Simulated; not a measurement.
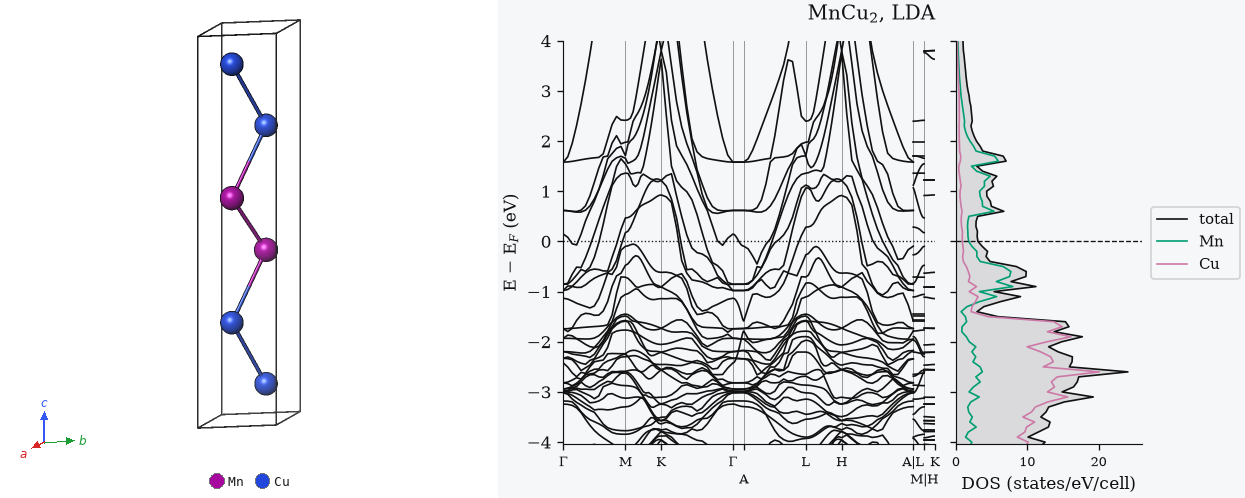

Band structure and density of states, beside the structure. Energies are counted from the Fermi level. The partial curves are projected on Löwdin-orthogonalised atomic shells.

The material is MnCu2, space group P-3m1, 6 atoms in the cell.

Computed with an electronic-structure code: DFT LDA, scalar-relativistic, plane waves, PAW, no spin polarisation, 18×18×4 k mesh.

**Does this material conduct, going by its bands?**

A metal: 5 bands cross the Fermi level along this path.

**Where is the tallest peak in the window, and which states make it?**

The tallest peak in the window is at −2.6 eV; by projected weight it is Cu (80 %) and Mn (20 %).

The run has no spin polarisation, so a magnetic state may lie lower. The structure is an invented one, so it need not be a known or stable phase. The atoms aren't at rest in this cell (largest force 0.3 eV/Å), so the relaxed material can differ. The cell is at −15 GPa in this functional.

Timing: the LDA single point behind this (6 atoms in its input) took 4.2 min of wall time on one thread of Intel Xeon at 2.5 GHz (Skylake/Cascade Lake), with a peak memory of 0.93 GiB. The host was shared, so the time is rough. The program was a development build.
